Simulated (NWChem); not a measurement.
Run report: CH$_{6}$O$_{2}$Sn, energy and gradient calculation

System: CH$_{6}$O$_{2}$Sn, SMILES [CH3][SnH]([OH])[OH].
Method: HF/def2-SVP, RHF, core potentials def2-SVP (NWChem 7.3.0).

The geometry comes from this level: PBE0-D4/def2-TZVP.

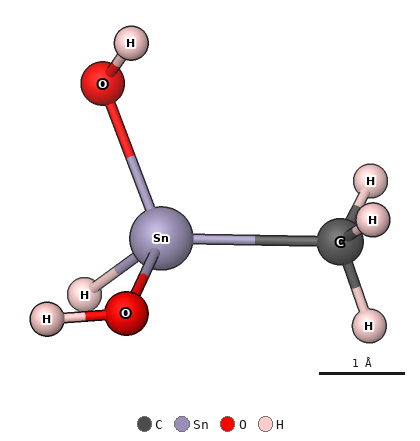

*The structure as given in the input (ball-and-stick view, seen at a tilt). Sticks mark near contacts.*

## Input file
```
start mol
title "CH6O2Sn"
memory stack 880 mb heap 220 mb global 1100 mb

geometry units angstroms noautosym nocenter noautoz
C    -1.364300    0.797500   -0.059800
Sn    0.212700   -0.611600   -0.207600
O     0.878800   -1.154000    1.562500
O     1.657700    0.405700   -1.072100
H    -1.839900    0.928800   -1.031700
H    -0.949000    1.751400    0.265200
H    -2.104300    0.454700    0.662900
H    -0.047000   -2.101700   -0.993300
H     1.182600   -0.414700    2.094000
H     2.455800   -0.107200   -1.217000
end

basis spherical bse
* library def2-SVP
end

ecp bse
Sn library def2-SVP
end

scf
thresh 1e-08
maxiter 80
noprint "final vectors analysis"
end

task scf gradient
```

Run on 1 thread of Intel Xeon @ 2.90GHz (Ice Lake), 16 GiB of memory available, shared host.

Run as:
```bash
nwchem mol.nw > mol.out
```

## What the program printed
```
Northwest Computational Chemistry Package (NWChem) 7.3.0
             --------------------------------------------------------

           Job information
           ---------------

    nwchem branch   = 7.3.0
    use scalapack   = T
    input           = mol.nw
    prefix          = mol.
    data base       = ./mol.db
    status          = startup
    nproc           =        1

           Memory information
           ------------------

    heap     =     28835838 doubles =      220.0 Mbytes
    stack    =    115343355 doubles =      880.0 Mbytes
    global   =    144179200 doubles =     1100.0 Mbytes (distinct from heap & stack)
    total    =    288358393 doubles =     2200.0 Mbytes
    verify   = yes
    hardfail = no

           Directory information
           ---------------------

  0 permanent = .
  0 scratch   = .

                                NWChem Input Module
                                -------------------

                                      CH6O2Sn
                                      -------

 Scaling coordinates for geometry "geometry" by  1.889725989
 (inverse scale =  0.529177249)

                             Geometry "geometry" -> ""
                             -------------------------

 Output coordinates in angstroms (scale by  1.889725989 to convert to a.u.)

  No.       Tag          Charge          X              Y              Z
 ---- ---------------- ---------- -------------- -------------- --------------
    1 C                    6.0000    -1.36430000     0.79750000    -0.05980000
    2 Sn                  50.0000     0.21270000    -0.61160000    -0.20760000
    3 O                    8.0000     0.87880000    -1.15400000     1.56250000
    4 O                    8.0000     1.65770000     0.40570000    -1.07210000
    5 H                    1.0000    -1.83990000     0.92880000    -1.03170000
    6 H                    1.0000    -0.94900000     1.75140000     0.26520000
    7 H                    1.0000    -2.10430000     0.45470000     0.66290000
    8 H                    1.0000    -0.04700000    -2.10170000    -0.99330000
    9 H                    1.0000     1.18260000    -0.41470000     2.09400000
   10 H                    1.0000     2.45580000    -0.10720000    -1.21700000

      Atomic Mass
      -----------

      C                 12.000000
      Sn               117.901800
      O                 15.994910
      H                  1.007825

 Effective nuclear repulsion energy (a.u.)     417.3422143694

            Nuclear Dipole moment (a.u.)
            ----------------------------
        X                 Y               Z
 ---------------- ---------------- ----------------
    40.5145913596   -59.0919206355   -13.2951671927

            XYZ format geometry
            -------------------
    10
 geometry
 C                    -1.36430000     0.79750000    -0.05980000
 Sn                    0.21270000    -0.61160000    -0.20760000
 O                     0.87880000    -1.15400000     1.56250000
 O                     1.65770000     0.40570000    -1.07210000
 H                    -1.83990000     0.92880000    -1.03170000
 H                    -0.94900000     1.75140000     0.26520000
 H                    -2.10430000     0.45470000     0.66290000
 H                    -0.04700000    -2.10170000    -0.99330000
 H                     1.18260000    -0.41470000     2.09400000
 H                     2.45580000    -0.10720000    -1.21700000

 ==============================================================================
                                internuclear distances
 ------------------------------------------------------------------------------
       center one      |      center two      | atomic units |  angstroms
 ------------------------------------------------------------------------------
    2 Sn               |   1 C                |     4.00619  |     2.11999
    3 O                |   2 Sn               |     3.71808  |     1.96752
    4 O                |   2 Sn               |     3.71767  |     1.96730
    5 H                |   1 C                |     2.05974  |     1.08997
    6 H                |   1 C                |     2.05974  |     1.08997
    7 H                |   1 C                |     2.05920  |     1.08968
    8 H                |   2 Sn               |     3.22095  |     1.70445
    9 H                |   3 O                |     1.81389  |     0.95987
   10 H                |   4 O                |     1.81357  |     0.95970
 ------------------------------------------------------------------------------
                         number of included internuclear distances:          9
 ==============================================================================

 ==============================================================================
                                 internuclear angles
 ------------------------------------------------------------------------------
        center 1       |       center 2       |       center 3       |  degrees
 ------------------------------------------------------------------------------
    2 Sn               |   1 C                |   5 H                |   110.03
    2 Sn               |   1 C                |   6 H                |   108.61
    2 Sn               |   1 C                |   7 H                |   110.02
    5 H                |   1 C                |   6 H                |   109.07
    5 H                |   1 C                |   7 H                |   109.45
    6 H                |   1 C                |   7 H                |   109.65
    1 C                |   2 Sn               |   3 O                |   111.86
    1 C                |   2 Sn               |   4 O                |   103.49
    1 C                |   2 Sn               |   8 H                |   119.99
    3 O                |   2 Sn               |   4 O                |   106.81
    3 O                |   2 Sn               |   8 H                |   103.02
    4 O                |   2 Sn               |   8 H                |   111.19
    2 Sn               |   3 O                |   9 H                |   113.14
    2 Sn               |   4 O                |  10 H                |   113.63
 ------------------------------------------------------------------------------
                            number of included internuclear angles:         14
 ==============================================================================

 Summary of "ao basis" -> "" (spherical)
 ------------------------------------------------------------------------------
       Tag                 Description            Shells   Functions and Types
 ---------------- ------------------------------  ------  ---------------------
 *                          def2-SVP                  on all atoms

                 ECP       "ecp basis" -> "" (cartesian)
                -----
  [basis functions not shown]

                      Basis "ao basis" -> "ao basis" (spherical)
                      -----
  [basis functions not shown]

 Summary of "ao basis" -> "ao basis" (spherical)
 ------------------------------------------------------------------------------
       Tag                 Description            Shells   Functions and Types
 ---------------- ------------------------------  ------  ---------------------
 C                          def2-SVP                 6       14   3s2p1d
 Sn                         def2-SVP                10       26   4s4p2d
 O                          def2-SVP                 6       14   3s2p1d
 H                          def2-SVP                 3        5   2s1p

                                 NWChem SCF Module
                                 -----------------

                                      CH6O2Sn

  ao basis        = "ao basis"
  functions       =    98
  atoms           =    10
  closed shells   =    25
  open shells     =     0
  charge          =   0.00
  wavefunction    = RHF
  input vectors   = atomic
  output vectors  = ./mol.movecs
  use symmetry    = F
  symmetry adapt  = F

 Summary of "ao basis" -> "ao basis" (spherical)
 ------------------------------------------------------------------------------
       Tag                 Description            Shells   Functions and Types
 ---------------- ------------------------------  ------  ---------------------
 C                          def2-SVP                 6       14   3s2p1d
 Sn                         def2-SVP                10       26   4s4p2d
 O                          def2-SVP                 6       14   3s2p1d
 H                          def2-SVP                 3        5   2s1p

 Forming initial guess at       0.1s

      Superposition of Atomic Density Guess
      -------------------------------------

 Sum of atomic energies:        -439.09853532

      Non-variational initial energy
      ------------------------------

 Total energy =    -404.465224
 1-e energy   =   -1068.792013
 2-e energy   =     446.460473
 HOMO         =      -0.354726
 LUMO         =       0.001469

 Starting SCF solution at       0.7s

 ----------------------------------------------
         Quadratically convergent ROHF

 Convergence threshold     :          1.000E-08
 Maximum no. of iterations :           80
 Final Fock-matrix accuracy:          1.000E-10
 ----------------------------------------------

              iter       energy          gnorm     gmax       time
             ----- ------------------- --------- --------- --------
                 1     -404.1765446877  1.44D+00  3.73D-01      1.8
                 2     -404.2835188844  3.31D-01  6.41D-02      4.0
                 3     -404.2942462277  2.49D-02  3.77D-03      6.6
                 4     -404.2943078268  1.85D-04  3.09D-05     10.9
                 5     -404.2943078316  1.72D-08  2.27D-09     19.5
                 6     -404.2943078316  6.29D-10  1.04D-10     22.8

       Final RHF  results
       ------------------

         Total SCF energy =   -404.294307831566
      One-electron energy =  -1072.436027947977
      Two-electron energy =    450.275404873038
 Nuclear repulsion energy =    217.866315243374

        Time for solution =     22.1s

             Final eigenvalues
             -----------------

              1
    1  -20.5271
    2  -20.5261
    3  -11.2405
    4   -5.8801
    5   -4.0715
    6   -4.0708
    7   -4.0693
    8   -1.3686
    9   -1.3555
   10   -1.3402
   11   -1.3362
   12   -1.3347
   13   -1.2571
   14   -1.2320
   15   -0.9385
   16   -0.6888
   17   -0.6390
   18   -0.5772
   19   -0.5735
   20   -0.5641
   21   -0.5062
   22   -0.5008
   23   -0.4630
   24   -0.4579
   25   -0.4241
   26    0.1359
   27    0.1390
   28    0.1459
   29    0.2066
   30    0.2307
   31    0.2467
   32    0.2556
   33    0.2628
   34    0.2714
   35    0.3502

 center of mass
 --------------
 x =   0.53972780 y =  -0.83259861 z =  -0.19772561

 moments of inertia (a.u.)
 ------------------
         432.403556132118          63.373675819414          21.025035934574
          63.373675819414         556.234288772215          99.903733986277
          21.025035934574          99.903733986277         494.310186568188

  Mulliken analysis of the total density
  --------------------------------------

    Atom       Charge   Shell Charges
 -----------   ------   -------------------------------------------------------
    1 C    6     6.40   1.99  0.83  0.35  2.02  1.18  0.02
    2 Sn  22    20.73   0.41  1.60  0.84  0.08  2.76  3.25  1.19  0.32  9.80  0.48
    3 O    8     8.67   1.99  1.04  0.75  2.81  2.07  0.01
    4 O    8     8.67   1.99  1.04  0.75  2.81  2.07  0.01
    5 H    1     0.92   0.74  0.16  0.03
    6 H    1     0.92   0.74  0.15  0.03
    7 H    1     0.93   0.74  0.16  0.03
    8 H    1     1.18   0.69  0.48  0.01
    9 H    1     0.80   0.67  0.05  0.07
   10 H    1     0.79   0.67  0.05  0.07

       Multipole analysis of the density wrt the origin
       ------------------------------------------------

     L   x y z        total         open         nuclear
     -   - - -        -----         ----         -------
     0   0 0 0      0.000000      0.000000     50.000000

     1   1 0 0     -0.432605      0.000000     29.260139
     1   0 1 0      0.152854      0.000000    -26.730741
     1   0 0 1     -0.131706      0.000000     -2.310568

     2   2 0 0    -30.492518      0.000000    201.661152
     2   1 1 0     -0.713902      0.000000    -61.085398
     2   1 0 1      0.220800      0.000000    -14.029796
     2   0 2 0    -35.882295      0.000000    116.963570
     2   0 1 1      4.760954      0.000000    -50.852324
     2   0 0 2    -33.422698      0.000000    136.138922

                              NWChem Gradients Module
                              -----------------------

                                      CH6O2Sn

  wavefunction    =   RHF

                         RHF ENERGY GRADIENTS

    atom               coordinates                        gradient
                 x          y          z           x          y          z
   1 C      -2.578153   1.507056  -0.113006    0.003499  -0.000725  -0.000749
   2 Sn      0.401945  -1.155756  -0.392307   -0.000128   0.004332   0.002167
   3 O       1.660691  -2.180744   2.952697   -0.005880  -0.016539  -0.008827
   4 O       3.132599   0.766662  -2.025975   -0.015480   0.013227   0.001846
   5 H      -3.476907   1.755177  -1.949630    0.000553  -0.000656  -0.000599
   6 H      -1.793350   3.309666   0.501155    0.000825  -0.000196   0.000163
   7 H      -3.976550   0.859258   1.252699    0.000987  -0.001393   0.000319
   8 H      -0.088817  -3.971637  -1.877065    0.000195  -0.001156   0.000657
   9 H       2.234790  -0.783669   3.957086    0.004056   0.014797   0.005797
  10 H       4.640789  -0.202579  -2.299797    0.011373  -0.011691  -0.000774

                 ----------------------------------------
                 |  Time  |  1-e(secs)   |  2-e(secs)   |
                 ----------------------------------------
                 |  CPU   |       0.06   |       4.61   |
                 ----------------------------------------
                 |  WALL  |       0.06   |       4.61   |
                 ----------------------------------------

 Task  times  cpu:       27.4s     wall:       27.4s
 Total times  cpu:       27.5s     wall:       27.5s
```

## Summary

| quantity | value |
| --- | --- |
| outcome | converged |
| total energy | −404.294308 hartree |
| basis functions | 98 |
| largest force | 1.051 eV/Å |
| dipole moment | 1.21 D |
| wall time | 28 s |
| peak memory | 0.1 GiB |
